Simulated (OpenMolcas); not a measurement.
Single-point calculation, with input and output: H2S2 (charge +1) (part 1 of 2)

System: H2S2, charge +1, multiplicity 2.
Method: HF/def2-TZVPP, ROHF (OpenMolcas 26.06).

The geometry is that of the parent species in another charge or spin state. The geometry comes from this level: PBE0-D4/def2-TZVP.

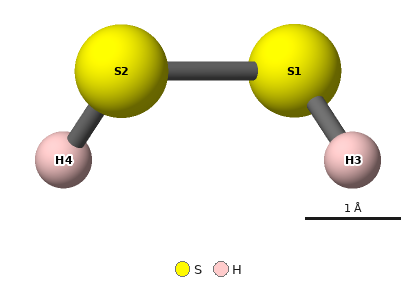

*The structure (ball-and-stick view, seen on its broad side; atoms are numbered from 1 in the order of the input).*

Bond lengths as drawn: H–S 1.35 Å and S–S 2.05 Å.

Input
```
>>> EXPORT MOLCAS_PRINT=2
&GATEWAY
BasLib = $CurrDir
Coord
4
angstrom
S        0.784480      -0.789210       0.166690
S        0.060220       1.121560       0.067360
H       -0.225420      -1.352590       0.856880
H       -0.619290       1.020250      -1.090950
Basis = def2-TZVPP
Group = NoSym
RICD
&SEWARD
&SCF
UHF
Charge = 1
Spin = 2
PrOrbitals = 1 1
&RASSCF
FileOrb = $Project.UnaOrb
Spin = 2
Nactel = 1 0 0
Inactive = 16
Ras2 = 1
OutOrbitals = Canonical
OrbListing = Nothing
```

Command:
```bash
export MOLCAS_MEM=1860
pymolcas step1.inp > step1.log
```

The program's output
```
--- Start Module: gateway ---

                                              &GATEWAY

                       available to each process: 1.9 GB of memory, 1 thread

 Basis Set     1 Label: S.DEF2-TZVPP
 Basis set is read from library:.
 basistype.tbl is not found

 Basis Set     2 Label: H.DEF2-TZVPP
 Basis set is read from library:.
 basistype.tbl is not found

++    Symmetry information:
      ---------------------

                    Character Table for C1

                             E
                    a        1  x, y, xy, Rz, z, xz, Ry, yz, Rx, I
--

++    Basis set information:
      ----------------------

      Basis set label: S.DEF2-TZVPP.........

      Electronic valence basis set:
      ------------------
      Associated Effective Charge  16.000000 au
      Associated Actual Charge     16.000000 au
      Nuclear Model: Point charge

      Shell  nPrim  nBasis  Cartesian Spherical Contaminant
         s      14       5        X
         p       9       5        X
         d       3       3                 X
         f       1       1                 X

      Basis set label: H.DEF2-TZVPP.........

      Electronic valence basis set:
      ------------------
      Associated Effective Charge   1.000000 au
      Associated Actual Charge      1.000000 au
      Nuclear Model: Point charge

      Shell  nPrim  nBasis  Cartesian Spherical Contaminant
         s       5       3        X
         p       2       2        X
         d       1       1                 X
--

++    Molecular structure info:
      -------------------------

                    ************************************************
                    **** Cartesian Coordinates / bohr, angstrom ****
                    ************************************************

     Center  Label                x              y              z                     x              y              z
        1      S1               1.482452      -1.491391       0.314998              0.784480      -0.789210       0.166690
        2      S2               0.113799       2.119441       0.127292              0.060220       1.121560       0.067360
        3      H3              -0.425982      -2.556025       1.619269             -0.225420      -1.352590       0.856880
        4      H4              -1.170288       1.927993      -2.061597             -0.619290       1.020250      -1.090950

                    ***************************************
                    *    InterNuclear Distances / bohr    *
                    ***************************************

               1 S1            2 S2            3 H3            4 H4
    1 S1       0.000000
    2 S2       3.866077        0.000000
    3 H3       2.544934        4.937341        0.000000
    4 H4       4.937350        2.544949        5.848861        0.000000

                    *******************************************
                    *    InterNuclear Distances / angstrom    *
                    *******************************************

               1 S1            2 S2            3 H3            4 H4
    1 S1       0.000000
    2 S2       2.045840        0.000000
    3 H3       1.346721        2.612729        0.000000
    4 H4       2.612733        1.346729        3.095084        0.000000
--

            Nuclear Potential Energy             85.44314336 au

--- Stop Module: gateway /rc=_RC_ALL_IS_WELL_ ---

--- Start Module: seward ---

                                              &SEWARD

                       available to each process: 1.9 GB of memory, 1 thread

               SEWARD will generate:
                  Multipole Moment integrals up to order  2
                  Kinetic Energy integrals
                  Nuclear Attraction integrals (point charge)
                  One-Electron Hamiltonian integrals
                  Velocity integrals
                  Orbital angular momentum around (  0.7493   0.2948   0.2076 )
                  Velocity quadrupole around (  0.7493   0.2948   0.2076 )
                  RI decomposed two-electron repulsion integrals stored Cholesky style
                   - acCD auxiliary basis
                   - CD Threshold:   1.00E-04

                   Integrals are discarded if absolute value <: 1.00E-14
                   Integral cutoff threshold is set to       <: 1.00E-16

            Nuclear Potential Energy             85.44314336 au

      Basis set specifications :
      Symmetry species         a
      Basis functions          112

--- Stop Module: seward /rc=_RC_ALL_IS_WELL_ ---
--- Module seward spent 1 second ---

--- Start Module: scf ---

                                                &SCF

                       available to each process: 1.9 GB of memory, 1 thread

++    Input section:
      --------------

      Header of the integral files:

      Cartesian coordinates in angstrom:
      -----------------------------------------------------
      No.  Label        X            Y            Z
      -----------------------------------------------------
       1   S1         0.78448000  -0.78921000   0.16669000
       2   S2         0.06022000   1.12156000   0.06736000
       3   H3        -0.22542000  -1.35259000   0.85688000
       4   H4        -0.61929000   1.02025000  -1.09095000
      -----------------------------------------------------
      Nuclear repulsion energy =   85.44314336
--

++    Orbital specifications:
      -----------------------

      Symmetry species               1
                                     a
      Frozen orbitals                0
      Start temperature = 0.500
      End temperature   = 0.010
      Temperature Factor= 0.460
      Deleted orbitals               0
      Total number of orbitals     112
      Number of basis functions    112
--

      Molecular charge                           1.000

++    Optimization specifications:
      ----------------------------

      SCF Algorithm: LK-RI/DF USCF
      LK screening threshold:                     4.50E-02
      Local-Exchange (LK) algorithm.
       - the density matrix is decomposed
      The actual AO density is used
      Number of density matrices in core                 5
      Maximum number of NDDO SCF iterations            400
      Maximum number of HF SCF iterations              400
      Threshold for SCF energy change             1.00E-09
      Threshold for density matrix                1.00E-04
      Threshold for Fock matrix                   1.50E-04
      Threshold for linear dependence             1.00E-09
      Threshold at which DIIS is turned on        1.50E-01
      Maximum depth in the DIIS procedure                5
      Maximum depth in the BFGS Hessian update          30
      Threshold at which QNR/C2DIIS is turned on  7.50E-02
      Threshold for Norm(delta) (QNR/C2DIIS)      1.00E-03
      All orbitals punched on: UHFORB
--

      Input vectors read from INPORB
      Orbital file label: *Guess orbitals

++ Convergence information
                               UHF SCF        iterations: Energy and convergence statistics

Iter     Tot. SCF        One-elec.       Two-elec.     Energy      Max Dij or  Max Fij      DNorm      TNorm      AccCon     Time
         Energy          Energy          Energy        Change      Delta Norm                                                in Sec.
   1  -793.340527567 -1253.775020466   374.991349537   0.00E+00    1.69E-01*   1.86E+00*    7.61E+00   2.08E+02   None         1.
   2  -793.595488240 -1256.727641608   377.689010006  -2.55E-01*   8.41E-02*   7.81E-02*    8.20E+00   2.08E+02   EDIIS        1.
   3  -795.354752853 -1260.194229099   379.396332884  -1.76E+00*   4.30E-02*   3.65E-02*    7.33E+00   2.09E+02   EDIIS        1.
   4  -795.801464861 -1261.134505670   379.889897447  -4.47E-01*   4.22E-02*   2.52E-02*    7.25E+00   2.09E+02   EDIIS        1.
   5  -795.831740110 -1260.618826322   379.343942850  -3.03E-02*   1.88E-02*   1.33E-02*    7.22E+00   2.09E+02   EDIIS        0.
   6  -795.841853202 -1260.869774666   379.584778101  -1.01E-02*   1.42E-02*   8.17E-03*    7.22E+00   2.09E+02   EDIIS        0.
   7  -795.899630845 -1260.811135454   379.468361248  -5.78E-02*   4.32E-02*   1.22E-02*    7.25E+00   2.09E+02   EDIIS        0.
   8  -795.902194368 -1260.916742074   379.571404345  -2.56E-03*   4.06E-02*   8.69E-03*    7.25E+00   2.09E+02   EDIIS        0.

       Fermi aufbau procedure completed!
      nOcc(alpha)=   17
      nOcc(beta) =   16

   9  -795.903202559 -1260.886740919   379.540394998  -1.01E-03*   2.44E-02*   2.10E-02*    7.25E+00   2.09E+02   c2DIIS       0.
  10  -795.904327677 -1260.923195893   379.575724855  -1.13E-03*   2.69E-02*   4.44E-03*    7.25E+00   2.09E+02   QNRc2DIIS    0.
  11  -795.904506724 -1260.890990282   379.543340196  -1.79E-04*   1.53E-01*   3.89E-03*    7.24E+00   2.09E+02   QNRc2DIIS    0.
  12  -795.905000656 -1260.890029884   379.541885866  -4.94E-04*   1.81E-02*   1.95E-03*    7.25E+00   2.09E+02   QNRc2DIIS    0.
  13  -795.905034927 -1260.902387867   379.554209578  -3.43E-05*   1.25E-02*   1.09E-03*    7.25E+00   2.09E+02   QNRc2DIIS    0.
  14  -795.905049628 -1260.913708829   379.565515839  -1.47E-05*   1.42E-03*   1.43E-04     7.25E+00   2.09E+02   QNRc2DIIS    0.
  15  -795.905050137 -1260.912790968   379.564597469  -5.09E-07*   2.61E-03*   1.05E-04     7.25E+00   2.09E+02   QNRc2DIIS    0.
  16  -795.905050603 -1260.912135400   379.563941435  -4.66E-07*   7.43E-04    4.31E-05     7.25E+00   2.09E+02   QNRc2DIIS    0.
  17  -795.905050664 -1260.912066223   379.563872197  -6.13E-08*   1.02E-03*   2.70E-05     7.25E+00   2.09E+02   QNRc2DIIS    0.
  18  -795.905050718 -1260.912400677   379.564206596  -5.42E-08*   1.51E-04    1.01E-05     7.25E+00   2.09E+02   QNRc2DIIS    0.
  19  -795.905050721 -1260.912323452   379.564129369  -3.02E-09*   1.54E-04    5.52E-06     7.25E+00   2.09E+02   QNRc2DIIS    0.
  20  -795.905050723 -1260.912346801   379.564152716  -1.58E-09*   1.22E-04    7.62E-06     7.25E+00   2.09E+02   QNRc2DIIS    0.
  21  -795.905050724 -1260.912343451   379.564149365  -8.07E-10    6.88E-05    9.60E-06     7.25E+00   2.09E+02   QNRc2DIIS    0.

       Convergence after  21 Iterations
--

 *****************************************************************************************************************************
 *                                             SCF/KS-DFT Program, Final results                                             *
 *                                                       Final Results                                                       *
 *****************************************************************************************************************************

::    Total SCF energy                               -795.9050507238
      One-electron energy                           -1260.9123434509
      Two-electron energy                             379.5641493652
      Nuclear repulsion energy                         85.4431433618
      Kinetic energy (interpolated)                   795.8438493318
      Virial theorem                                    1.0000769013
      Total spin, S(S+1)                                0.8135349160
      Total spin, S                                     0.5312782922
      Max non-diagonal density matrix element           0.0000643781
      Max non-diagonal Fock matrix element              0.0000047462

      All orbitals with orbital energies smaller than  E(LUMO)+0.5 are printed

++    Molecular orbitals:
      -------------------

      Title: UHF orbitals (alpha)

      Molecular orbitals for symmetry species 1: a

          Orbital            1         2         3         4         5         6         7         8         9        10
          Energy          -92.2935  -92.2935   -9.2934   -9.2932   -6.9835   -6.9834   -6.9713   -6.9712   -6.9699   -6.9696
          Occ. No.          1.0000    1.0000    1.0000    1.0000    1.0000    1.0000    1.0000    1.0000    1.0000    1.0000

          Orbital           11        12        13        14        15        16        17        18        19        20
          Energy           -1.3574   -1.1824   -0.8761   -0.8414   -0.7579   -0.7001   -0.6762   -0.1487   -0.0913   -0.0807
          Occ. No.          1.0000    1.0000    1.0000    1.0000    1.0000    1.0000    1.0000    0.0000    0.0000    0.0000

          Orbital           21        22        23        24        25        26        27        28        29        30
          Energy            0.0698    0.0972    0.1031    0.1262    0.1543    0.1553    0.1666    0.1945    0.2021    0.2101
          Occ. No.          0.0000    0.0000    0.0000    0.0000    0.0000    0.0000    0.0000    0.0000    0.0000    0.0000

          Orbital           31        32
          Energy            0.2680    0.3043
          Occ. No.          0.0000    0.0000

--

      All orbitals with orbital energies smaller than  E(LUMO)+0.5 are printed

++    Molecular orbitals:
      -------------------

      Title: UHF orbitals (beta)

      Molecular orbitals for symmetry species 1: a

          Orbital            1         2         3         4         5         6         7         8         9        10
          Energy          -92.2875  -92.2874   -9.2872   -9.2870   -6.9700   -6.9696   -6.9679   -6.9679   -6.9560   -6.9560
          Occ. No.          1.0000    1.0000    1.0000    1.0000    1.0000    1.0000    1.0000    1.0000    1.0000    1.0000

          Orbital           11        12        13        14        15        16        17        18        19        20
          Energy           -1.3159   -1.1248   -0.8606   -0.7853   -0.7485   -0.5984   -0.3086   -0.1288   -0.0884   -0.0649
          Occ. No.          1.0000    1.0000    1.0000    1.0000    1.0000    1.0000    0.0000    0.0000    0.0000    0.0000

          Orbital           21        22        23        24        25        26        27
          Energy            0.0720    0.1171    0.1197    0.1358    0.1741    0.1851    0.1906
          Occ. No.          0.0000    0.0000    0.0000    0.0000    0.0000    0.0000    0.0000

--

++    Molecular charges:
      ------------------

      Mulliken charges per centre and basis function type
      ---------------------------------------------------

                            S1                      S2                      H3                      H4
                     alpha        beta       alpha        beta       alpha        beta       alpha        beta
      1s           2.9086      2.8909      2.9086      2.8909      0.3931      0.3766      0.3931      0.3766
      2px          1.7166      1.7254      1.8304      1.5016      0.0122      0.0096      0.0101      0.0063
      2pz          1.8702      1.4986      1.7012      1.5166      0.0096      0.0099      0.0147      0.0155
      2py          1.4985      1.3948      1.5538      1.6003      0.0064      0.0057      0.0035      0.0034
      3d2+         0.0178      0.0160      0.0184      0.0171      0.0002      0.0002      0.0001      0.0000
      3d1+         0.0126      0.0118      0.0197      0.0187      0.0003      0.0003      0.0005      0.0003
      3d0          0.0082      0.0049      0.0183      0.0136      0.0002      0.0002      0.0005      0.0004
      3d1-         0.0118      0.0196      0.0098      0.0203      0.0002      0.0002      0.0002      0.0002
      3d2-         0.0274      0.0291      0.0118      0.0117      0.0004      0.0002      0.0001      0.0001
      4f3+         0.0011      0.0013      0.0013      0.0013      0.0000      0.0000      0.0000      0.0000
      4f2+         0.0006      0.0007      0.0007      0.0012      0.0000      0.0000      0.0000      0.0000
      4f1+         0.0003      0.0002      0.0009      0.0014      0.0000      0.0000      0.0000      0.0000
      4f0          0.0005      0.0011      0.0006      0.0003      0.0000      0.0000      0.0000      0.0000
      4f1-         0.0006      0.0007      0.0007      0.0006      0.0000      0.0000      0.0000      0.0000
      4f2-         0.0007      0.0012      0.0003      0.0005      0.0000      0.0000      0.0000      0.0000
      4f3-         0.0015      0.0010      0.0008      0.0009      0.0000      0.0000      0.0000      0.0000
      Total        8.0772      7.5974      8.0773      7.5970      0.4228      0.4028      0.4228      0.4028
      Total             15.6745                 15.6743                  0.8256                  0.8256

      Charge            0.3255                  0.3257                  0.1744                  0.1744

      Total electronic charge=   33.000000

      Total            charge=    1.000000
--

++    Molecular orbitals:
      -------------------

      Title: Natural orbitals

      Molecular orbitals for symmetry species 1: a
```

Run time: a run of the OpenMolcas calculation behind this (4 atoms in its input) took 23 s (wall time) on one thread of Arm Neoverse V1. The host was shared with other jobs.
